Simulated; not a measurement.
# Molecular dynamics of BH$_{4}$O (part 1 of 4)

- system: BH$_{4}$O, multiplicity 2
- method: UKS PBE0/def2-SVP

It belongs to a series of runs on one base structure; here: dynamics from the highest image of the converged band. Figures and captions count atoms from 1; the log counts them from 0 in places.

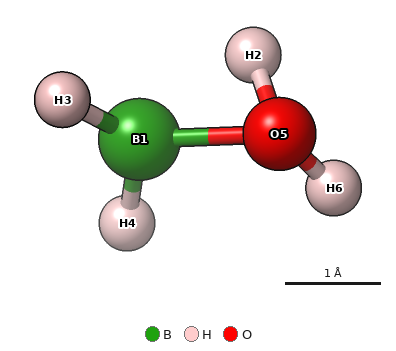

Figure 1. The input geometry (ball-and-stick view, seen at a tilt; atoms are numbered from 1 in the order of the input). Bond lengths as drawn: B–H 1.20 to 1.21 Å, B–O 1.60 Å and H–O 0.97 to 1.12 Å.

**The input**
```yaml
crystal:
  periodic: [false, false, false]
  atoms:
    - { symbol: B, position_ang: [0.033851, -0.111079, 0.389346] }
    - { symbol: H, position_ang: [0.633361, -0.584383, 1.670375] }
    - { symbol: H, position_ang: [0.722701, 0.719574, -0.138509] }
    - { symbol: H, position_ang: [-0.912986, -0.696468, -0.072859] }
    - { symbol: O, position_ang: [-0.120924, 0.195877, 1.956276] }
    - { symbol: H, position_ang: [-0.870404, -0.324619, 2.282473] }
magnetization:
  spin_polarized: true
  initial_magnetization: 1
basis:
  gaussian: { orbitals: def2-SVP }
hamiltonian:
  xc: pbe0
md:
  timestep: 0.5
  n_steps: 200
  ensemble: nve
  temperature: 100.0
  initial_velocities: maxwell_boltzmann
  seed: 4117
```

Machine: 1 thread of AMD EPYC (Zen 5), 64 GiB of memory available, shared host.

Run as:
```bash
dft run input.yaml --threads 1 --pin off --max-ram 2048MiB --backend cpu --events-out ev --progress --plain --runs-dir out
```

**Log**
```
Engine: dft, x86_64-unknown-linux-gnu
Functional definition: PBE0
  parameter a = 0.25
  parameter kappa = 0.804
  parameter beta = 0.06672455060314922
  exchange = (1 - a)*pbe_x(kappa = kappa, mu = beta*pi^2/3) + a*exact_x
  correlation = pbe_c(beta = beta)
528 factors; integrals over basis functions are off by at most 2.3e-4 eV
mean field evaluation 1: about -2778.1406 eV, gradient 2.2e1 eV
mean field evaluation 2: about -2777.3597 eV, gradient 2.8e1 eV
mean field evaluation 4: about -2780.2387 eV, gradient 6.2e-1 eV
mean field evaluation 8: about -2780.2614 eV, gradient 1.4e-2 eV
mean field -2780.26142461 eV, -102.1727228254 hartree, gradient 8.8e-5 eV, S^2 0.752928; 0 other end points of the search recorded, 0 dependent functions left out
the calculation of the forces begins
reference -2780.26144662 eV, -102.1727236344 hartree; 9, 8 occupied and 39, 40 virtual orbitals, 528 factors
md step     0: t =     0.00 fs  T =   100.0 K  F+E_penalty+E_count = -2780.26142461 eV  E_kin = 0.051704 eV  conserved = -2780.20972061 eV  (25 SCF iters)
these checks for a lower state are left out or cut short: starts, cluster_reference, orbital_swaps, neighbouring_geometries, increment
528 factors; integrals over basis functions are off by at most 2.3e-4 eV
mean field evaluation 16: about -2780.2376 eV, gradient 5.5e-1 eV
mean field -2780.25995985 eV, -102.1726689967 hartree, gradient 1.0e-5 eV, S^2 0.752920; 0 other end points of the search recorded, 0 dependent functions left out
the calculation of the forces begins
reference -2780.25998192 eV, -102.1726698076 hartree; 9, 8 occupied and 39, 40 virtual orbitals, 528 factors
md step     1: t =     0.50 fs  T =    97.2 K  F+E_penalty+E_count = -2780.25995985 eV  E_kin = 0.050257 eV  conserved = -2780.20970236 eV  (32 SCF iters)
[... from here on the SCF iterations and repeated set-up lines of each step are left out, up to the last step ...]
md step     2: t =     1.00 fs  T =    89.3 K  F+E_penalty+E_count = -2780.25582908 eV  E_kin = 0.046195 eV  conserved = -2780.20963436 eV  (32 SCF iters)
md step     3: t =     1.50 fs  T =    78.5 K  F+E_penalty+E_count = -2780.25015350 eV  E_kin = 0.040608 eV  conserved = -2780.20954574 eV  (32 SCF iters)
md step     4: t =     2.00 fs  T =    67.5 K  F+E_penalty+E_count = -2780.24438816 eV  E_kin = 0.034922 eV  conserved = -2780.20946629 eV  (32 SCF iters)
md step     5: t =     2.50 fs  T =    58.8 K  F+E_penalty+E_count = -2780.23984297 eV  E_kin = 0.030425 eV  conserved = -2780.20941787 eV  (26 SCF iters)
md step     6: t =     3.00 fs  T =    54.0 K  F+E_penalty+E_count = -2780.23732841 eV  E_kin = 0.027919 eV  conserved = -2780.20940988 eV  (26 SCF iters)
md step     7: t =     3.50 fs  T =    53.3 K  F+E_penalty+E_count = -2780.23700524 eV  E_kin = 0.027568 eV  conserved = -2780.20943762 eV  (26 SCF iters)
md step     8: t =     4.00 fs  T =    56.1 K  F+E_penalty+E_count = -2780.23846493 eV  E_kin = 0.028982 eV  conserved = -2780.20948340 eV  (25 SCF iters)
md step     9: t =     4.50 fs  T =    60.9 K  F+E_penalty+E_count = -2780.24101609 eV  E_kin = 0.031494 eV  conserved = -2780.20952248 eV  (25 SCF iters)
md step    10: t =     5.00 fs  T =    66.8 K  F+E_penalty+E_count = -2780.24407346 eV  E_kin = 0.034539 eV  conserved = -2780.20953480 eV  (25 SCF iters)
md step    11: t =     5.50 fs  T =    73.4 K  F+E_penalty+E_count = -2780.24746079 eV  E_kin = 0.037942 eV  conserved = -2780.20951880 eV  (25 SCF iters)
md step    12: t =     6.00 fs  T =    81.1 K  F+E_penalty+E_count = -2780.25142570 eV  E_kin = 0.041930 eV  conserved = -2780.20949554 eV  (25 SCF iters)
md step    13: t =     6.50 fs  T =    90.6 K  F+E_penalty+E_count = -2780.25631411 eV  E_kin = 0.046819 eV  conserved = -2780.20949555 eV  (25 SCF iters)
md step    14: t =     7.00 fs  T =   101.7 K  F+E_penalty+E_count = -2780.26211322 eV  E_kin = 0.052580 eV  conserved = -2780.20953366 eV  (25 SCF iters)
md step    15: t =     7.50 fs  T =   113.4 K  F+E_penalty+E_count = -2780.26823566 eV  E_kin = 0.058642 eV  conserved = -2780.20959321 eV  (25 SCF iters)
md step    16: t =     8.00 fs  T =   124.1 K  F+E_penalty+E_count = -2780.27377627 eV  E_kin = 0.064142 eV  conserved = -2780.20963474 eV  (25 SCF iters)
md step    17: t =     8.50 fs  T =   132.5 K  F+E_penalty+E_count = -2780.27811029 eV  E_kin = 0.068488 eV  conserved = -2780.20962254 eV  (33 SCF iters)
md step    18: t =     9.00 fs  T =   139.0 K  F+E_penalty+E_count = -2780.28143863 eV  E_kin = 0.071891 eV  conserved = -2780.20954759 eV  (27 SCF iters)
md step    19: t =     9.50 fs  T =   146.0 K  F+E_penalty+E_count = -2780.28493435 eV  E_kin = 0.075502 eV  conserved = -2780.20943194 eV  (33 SCF iters)
md step    20: t =    10.00 fs  T =   156.8 K  F+E_penalty+E_count = -2780.29040969 eV  E_kin = 0.081092 eV  conserved = -2780.20931808 eV  (33 SCF iters)
md step    21: t =    10.50 fs  T =   174.9 K  F+E_penalty+E_count = -2780.29965942 eV  E_kin = 0.090406 eV  conserved = -2780.20925323 eV  (32 SCF iters)
md step    22: t =    11.00 fs  T =   202.0 K  F+E_penalty+E_count = -2780.31372684 eV  E_kin = 0.104452 eV  conserved = -2780.20927532 eV  (32 SCF iters)
md step    23: t =    11.50 fs  T =   237.7 K  F+E_penalty+E_count = -2780.33232267 eV  E_kin = 0.122922 eV  conserved = -2780.20940072 eV  (32 SCF iters)
md step    24: t =    12.00 fs  T =   278.5 K  F+E_penalty+E_count = -2780.35359758 eV  E_kin = 0.143986 eV  conserved = -2780.20961169 eV  (32 SCF iters)
md step    25: t =    12.50 fs  T =   318.4 K  F+E_penalty+E_count = -2780.37445868 eV  E_kin = 0.164613 eV  conserved = -2780.20984599 eV  (32 SCF iters)
md step    26: t =    13.00 fs  T =   351.2 K  F+E_penalty+E_count = -2780.39156096 eV  E_kin = 0.181560 eV  conserved = -2780.21000130 eV  (32 SCF iters)
md step    27: t =    13.50 fs  T =   373.1 K  F+E_penalty+E_count = -2780.40285814 eV  E_kin = 0.192885 eV  conserved = -2780.20997349 eV  (32 SCF iters)
md step    28: t =    14.00 fs  T =   385.6 K  F+E_penalty+E_count = -2780.40909530 eV  E_kin = 0.199363 eV  conserved = -2780.20973265 eV  (32 SCF iters)
md step    29: t =    14.50 fs  T =   396.0 K  F+E_penalty+E_count = -2780.41412910 eV  E_kin = 0.204739 eV  conserved = -2780.20938968 eV  (32 SCF iters)
md step    30: t =    15.00 fs  T =   413.9 K  F+E_penalty+E_count = -2780.42317685 eV  E_kin = 0.214008 eV  conserved = -2780.20916896 eV  (32 SCF iters)
md step    31: t =    15.50 fs  T =   445.3 K  F+E_penalty+E_count = -2780.43951204 eV  E_kin = 0.230259 eV  conserved = -2780.20925311 eV  (32 SCF iters)
md step    32: t =    16.00 fs  T =   487.9 K  F+E_penalty+E_count = -2780.46186699 eV  E_kin = 0.252243 eV  conserved = -2780.20962353 eV  (32 SCF iters)
md step    33: t =    16.50 fs  T =   531.3 K  F+E_penalty+E_count = -2780.48477117 eV  E_kin = 0.274704 eV  conserved = -2780.21006677 eV  (32 SCF iters)
md step    34: t =    17.00 fs  T =   563.5 K  F+E_penalty+E_count = -2780.50170877 eV  E_kin = 0.291367 eV  conserved = -2780.21034222 eV  (32 SCF iters)
md step    35: t =    17.50 fs  T =   577.1 K  F+E_penalty+E_count = -2780.50870847 eV  E_kin = 0.298371 eV  conserved = -2780.21033772 eV  (26 SCF iters)
md step    36: t =    18.00 fs  T =   572.4 K  F+E_penalty+E_count = -2780.50607686 eV  E_kin = 0.295979 eV  conserved = -2780.21009763 eV  (32 SCF iters)
md step    37: t =    18.50 fs  T =   557.0 K  F+E_penalty+E_count = -2780.49777261 eV  E_kin = 0.288017 eV  conserved = -2780.20975575 eV  (32 SCF iters)
md step    38: t =    19.00 fs  T =   541.3 K  F+E_penalty+E_count = -2780.48935493 eV  E_kin = 0.279899 eV  conserved = -2780.20945593 eV  (31 SCF iters)
md step    39: t =    19.50 fs  T =   534.6 K  F+E_penalty+E_count = -2780.48570701 eV  E_kin = 0.276403 eV  conserved = -2780.20930378 eV  (32 SCF iters)
md step    40: t =    20.00 fs  T =   541.5 K  F+E_penalty+E_count = -2780.48932191 eV  E_kin = 0.279974 eV  conserved = -2780.20934829 eV  (32 SCF iters)
md step    41: t =    20.50 fs  T =   560.7 K  F+E_penalty+E_count = -2780.49948914 eV  E_kin = 0.289911 eV  conserved = -2780.20957784 eV  (32 SCF iters)
md step    42: t =    21.00 fs  T =   585.2 K  F+E_penalty+E_count = -2780.51248066 eV  E_kin = 0.302562 eV  conserved = -2780.20991912 eV  (32 SCF iters)
md step    43: t =    21.50 fs  T =   604.4 K  F+E_penalty+E_count = -2780.52274684 eV  E_kin = 0.312504 eV  conserved = -2780.21024243 eV  (32 SCF iters)
md step    44: t =    22.00 fs  T =   608.5 K  F+E_penalty+E_count = -2780.52499517 eV  E_kin = 0.314604 eV  conserved = -2780.21039103 eV  (32 SCF iters)
md step    45: t =    22.50 fs  T =   592.6 K  F+E_penalty+E_count = -2780.51663717 eV  E_kin = 0.306385 eV  conserved = -2780.21025234 eV  (31 SCF iters)
md step    46: t =    23.00 fs  T =   560.2 K  F+E_penalty+E_count = -2780.49947961 eV  E_kin = 0.289626 eV  conserved = -2780.20985408 eV  (31 SCF iters)
md step    47: t =    23.50 fs  T =   521.9 K  F+E_penalty+E_count = -2780.47925725 eV  E_kin = 0.269855 eV  conserved = -2780.20940265 eV  (31 SCF iters)
md step    48: t =    24.00 fs  T =   490.0 K  F+E_penalty+E_count = -2780.46254731 eV  E_kin = 0.253374 eV  conserved = -2780.20917303 eV  (31 SCF iters)
md step    49: t =    24.50 fs  T =   470.8 K  F+E_penalty+E_count = -2780.45273672 eV  E_kin = 0.243438 eV  conserved = -2780.20929884 eV  (31 SCF iters)
md step    50: t =    25.00 fs  T =   461.1 K  F+E_penalty+E_count = -2780.44805102 eV  E_kin = 0.238387 eV  conserved = -2780.20966354 eV  (31 SCF iters)
md step    51: t =    25.50 fs  T =   451.0 K  F+E_penalty+E_count = -2780.44319741 eV  E_kin = 0.233188 eV  conserved = -2780.21000900 eV  (31 SCF iters)
md step    52: t =    26.00 fs  T =   431.3 K  F+E_penalty+E_count = -2780.43312376 eV  E_kin = 0.222988 eV  conserved = -2780.21013557 eV  (26 SCF iters)
md step    53: t =    26.50 fs  T =   398.5 K  F+E_penalty+E_count = -2780.41602827 eV  E_kin = 0.206023 eV  conserved = -2780.21000532 eV  (31 SCF iters)
md step    54: t =    27.00 fs  T =   356.5 K  F+E_penalty+E_count = -2780.39401650 eV  E_kin = 0.184305 eV  conserved = -2780.20971175 eV  (31 SCF iters)
md step    55: t =    27.50 fs  T =   314.0 K  F+E_penalty+E_count = -2780.37173253 eV  E_kin = 0.162336 eV  conserved = -2780.20939680 eV  (31 SCF iters)
md step    56: t =    28.00 fs  T =   280.4 K  F+E_penalty+E_count = -2780.35416639 eV  E_kin = 0.144981 eV  conserved = -2780.20918529 eV  (31 SCF iters)
md step    57: t =    28.50 fs  T =   262.1 K  F+E_penalty+E_count = -2780.34466636 eV  E_kin = 0.135512 eV  conserved = -2780.20915460 eV  (31 SCF iters)
md step    58: t =    29.00 fs  T =   259.9 K  F+E_penalty+E_count = -2780.34369389 eV  E_kin = 0.134370 eV  conserved = -2780.20932341 eV  (31 SCF iters)
md step    59: t =    29.50 fs  T =   268.6 K  F+E_penalty+E_count = -2780.34854196 eV  E_kin = 0.138897 eV  conserved = -2780.20964527 eV  (31 SCF iters)
md step    60: t =    30.00 fs  T =   278.7 K  F+E_penalty+E_count = -2780.35412387 eV  E_kin = 0.144118 eV  conserved = -2780.21000618 eV  (31 SCF iters)
md step    61: t =    30.50 fs  T =   279.7 K  F+E_penalty+E_count = -2780.35483279 eV  E_kin = 0.144591 eV  conserved = -2780.21024203 eV  (31 SCF iters)
md step    62: t =    31.00 fs  T =   264.8 K  F+E_penalty+E_count = -2780.34711802 eV  E_kin = 0.136916 eV  conserved = -2780.21020233 eV  (31 SCF iters)
md step    63: t =    31.50 fs  T =   235.7 K  F+E_penalty+E_count = -2780.33173098 eV  E_kin = 0.121872 eV  conserved = -2780.20985909 eV  (31 SCF iters)
md step    64: t =    32.00 fs  T =   202.4 K  F+E_penalty+E_count = -2780.31401185 eV  E_kin = 0.104626 eV  conserved = -2780.20938590 eV  (31 SCF iters)
md step    65: t =    32.50 fs  T =   178.1 K  F+E_penalty+E_count = -2780.30116333 eV  E_kin = 0.092076 eV  conserved = -2780.20908755 eV  (31 SCF iters)
md step    66: t =    33.00 fs  T =   171.2 K  F+E_penalty+E_count = -2780.29768978 eV  E_kin = 0.088518 eV  conserved = -2780.20917136 eV  (24 SCF iters)
md step    67: t =    33.50 fs  T =   179.4 K  F+E_penalty+E_count = -2780.30233930 eV  E_kin = 0.092770 eV  conserved = -2780.20956885 eV  (32 SCF iters)
md step    68: t =    34.00 fs  T =   191.6 K  F+E_penalty+E_count = -2780.30908909 eV  E_kin = 0.099085 eV  conserved = -2780.21000438 eV  (32 SCF iters)
md step    69: t =    34.50 fs  T =   195.3 K  F+E_penalty+E_count = -2780.31122324 eV  E_kin = 0.101000 eV  conserved = -2780.21022327 eV  (26 SCF iters)
md step    70: t =    35.00 fs  T =   183.9 K  F+E_penalty+E_count = -2780.30522144 eV  E_kin = 0.095077 eV  conserved = -2780.21014485 eV  (32 SCF iters)
md step    71: t =    35.50 fs  T =   159.1 K  F+E_penalty+E_count = -2780.29212432 eV  E_kin = 0.082273 eV  conserved = -2780.20985158 eV  (31 SCF iters)
md step    72: t =    36.00 fs  T =   129.4 K  F+E_penalty+E_count = -2780.27638281 eV  E_kin = 0.066886 eV  conserved = -2780.20949665 eV  (32 SCF iters)
md step    73: t =    36.50 fs  T =   105.0 K  F+E_penalty+E_count = -2780.26350954 eV  E_kin = 0.054286 eV  conserved = -2780.20922371 eV  (24 SCF iters)
md step    74: t =    37.00 fs  T =    94.1 K  F+E_penalty+E_count = -2780.25779019 eV  E_kin = 0.048663 eV  conserved = -2780.20912714 eV  (24 SCF iters)
md step    75: t =    37.50 fs  T =    99.6 K  F+E_penalty+E_count = -2780.26074444 eV  E_kin = 0.051505 eV  conserved = -2780.20923934 eV  (24 SCF iters)
md step    76: t =    38.00 fs  T =   118.1 K  F+E_penalty+E_count = -2780.27059806 eV  E_kin = 0.061072 eV  conserved = -2780.20952593 eV  (25 SCF iters)
md step    77: t =    38.50 fs  T =   141.1 K  F+E_penalty+E_count = -2780.28286275 eV  E_kin = 0.072980 eV  conserved = -2780.20988310 eV  (31 SCF iters)
md step    78: t =    39.00 fs  T =   158.4 K  F+E_penalty+E_count = -2780.29202864 eV  E_kin = 0.081877 eV  conserved = -2780.21015133 eV  (32 SCF iters)
md step    79: t =    39.50 fs  T =   162.3 K  F+E_penalty+E_count = -2780.29407978 eV  E_kin = 0.083909 eV  conserved = -2780.21017054 eV  (31 SCF iters)
md step    80: t =    40.00 fs  T =   152.8 K  F+E_penalty+E_count = -2780.28890659 eV  E_kin = 0.079023 eV  conserved = -2780.20988334 eV  (31 SCF iters)
md step    81: t =    40.50 fs  T =   138.5 K  F+E_penalty+E_count = -2780.28104586 eV  E_kin = 0.071620 eV  conserved = -2780.20942576 eV  (31 SCF iters)
md step    82: t =    41.00 fs  T =   132.3 K  F+E_penalty+E_count = -2780.27750560 eV  E_kin = 0.068419 eV  conserved = -2780.20908673 eV  (23 SCF iters)
md step    83: t =    41.50 fs  T =   143.7 K  F+E_penalty+E_count = -2780.28341359 eV  E_kin = 0.074311 eV  conserved = -2780.20910213 eV  (23 SCF iters)
md step    84: t =    42.00 fs  T =   172.3 K  F+E_penalty+E_count = -2780.29852749 eV  E_kin = 0.089069 eV  conserved = -2780.20945822 eV  (32 SCF iters)
md step    85: t =    42.50 fs  T =   207.9 K  F+E_penalty+E_count = -2780.31742565 eV  E_kin = 0.107513 eV  conserved = -2780.20991308 eV  (31 SCF iters)
md step    86: t =    43.00 fs  T =   237.7 K  F+E_penalty+E_count = -2780.33309060 eV  E_kin = 0.122889 eV  conserved = -2780.21020124 eV  (31 SCF iters)
md step    87: t =    43.50 fs  T =   252.9 K  F+E_penalty+E_count = -2780.34095166 eV  E_kin = 0.130748 eV  conserved = -2780.21020327 eV  (31 SCF iters)
md step    88: t =    44.00 fs  T =   253.1 K  F+E_penalty+E_count = -2780.34082292 eV  E_kin = 0.130856 eV  conserved = -2780.20996662 eV  (26 SCF iters)
md step    89: t =    44.50 fs  T =   245.0 K  F+E_penalty+E_count = -2780.33628844 eV  E_kin = 0.126659 eV  conserved = -2780.20962970 eV  (31 SCF iters)
md step    90: t =    45.00 fs  T =   238.4 K  F+E_penalty+E_count = -2780.33259334 eV  E_kin = 0.123253 eV  conserved = -2780.20933996 eV  (32 SCF iters)
md step    91: t =    45.50 fs  T =   242.0 K  F+E_penalty+E_count = -2780.33430519 eV  E_kin = 0.125100 eV  conserved = -2780.20920537 eV  (25 SCF iters)
md step    92: t =    46.00 fs  T =   259.7 K  F+E_penalty+E_count = -2780.34356148 eV  E_kin = 0.134287 eV  conserved = -2780.20927461 eV  (25 SCF iters)
md step    93: t =    46.50 fs  T =   289.6 K  F+E_penalty+E_count = -2780.35927605 eV  E_kin = 0.149747 eV  conserved = -2780.20952918 eV  (31 SCF iters)
md step    94: t =    47.00 fs  T =   324.1 K  F+E_penalty+E_count = -2780.37745566 eV  E_kin = 0.167576 eV  conserved = -2780.20987974 eV  (31 SCF iters)
md step    95: t =    47.50 fs  T =   352.9 K  F+E_penalty+E_count = -2780.39266134 eV  E_kin = 0.182485 eV  conserved = -2780.21017621 eV  (31 SCF iters)
md step    96: t =    48.00 fs  T =   367.7 K  F+E_penalty+E_count = -2780.40038789 eV  E_kin = 0.190133 eV  conserved = -2780.21025488 eV  (31 SCF iters)
md step    97: t =    48.50 fs  T =   366.6 K  F+E_penalty+E_count = -2780.39955872 eV  E_kin = 0.189526 eV  conserved = -2780.21003311 eV  (31 SCF iters)
md step    98: t =    49.00 fs  T =   356.0 K  F+E_penalty+E_count = -2780.39367855 eV  E_kin = 0.184074 eV  conserved = -2780.20960485 eV  (31 SCF iters)
md step    99: t =    49.50 fs  T =   348.3 K  F+E_penalty+E_count = -2780.38930145 eV  E_kin = 0.180073 eV  conserved = -2780.20922862 eV  (31 SCF iters)
md step   100: t =    50.00 fs  T =   353.9 K  F+E_penalty+E_count = -2780.39212021 eV  E_kin = 0.182964 eV  conserved = -2780.20915574 eV  (31 SCF iters)
md step   101: t =    50.50 fs  T =   374.9 K  F+E_penalty+E_count = -2780.40324261 eV  E_kin = 0.193814 eV  conserved = -2780.20942876 eV  (31 SCF iters)
md step   102: t =    51.00 fs  T =   403.6 K  F+E_penalty+E_count = -2780.41854985 eV  E_kin = 0.208694 eV  conserved = -2780.20985626 eV  (31 SCF iters)
md step   103: t =    51.50 fs  T =   428.1 K  F+E_penalty+E_count = -2780.43151743 eV  E_kin = 0.221339 eV  conserved = -2780.21017818 eV  (31 SCF iters)
md step   104: t =    52.00 fs  T =   438.8 K  F+E_penalty+E_count = -2780.43713818 eV  E_kin = 0.226896 eV  conserved = -2780.21024237 eV  (31 SCF iters)
md step   105: t =    52.50 fs  T =   433.7 K  F+E_penalty+E_count = -2780.43432255 eV  E_kin = 0.224265 eV  conserved = -2780.21005726 eV  (31 SCF iters)
md step   106: t =    53.00 fs  T =   418.0 K  F+E_penalty+E_count = -2780.42587323 eV  E_kin = 0.216134 eV  conserved = -2780.20973947 eV  (26 SCF iters)
```

Run time: the PBE0/def2-SVP dynamics run behind this (6 atoms in its input) needed 2.2 min on one thread of AMD EPYC 9R45 (Zen 5). The machine was shared, so the time is rough. The program was a development build.
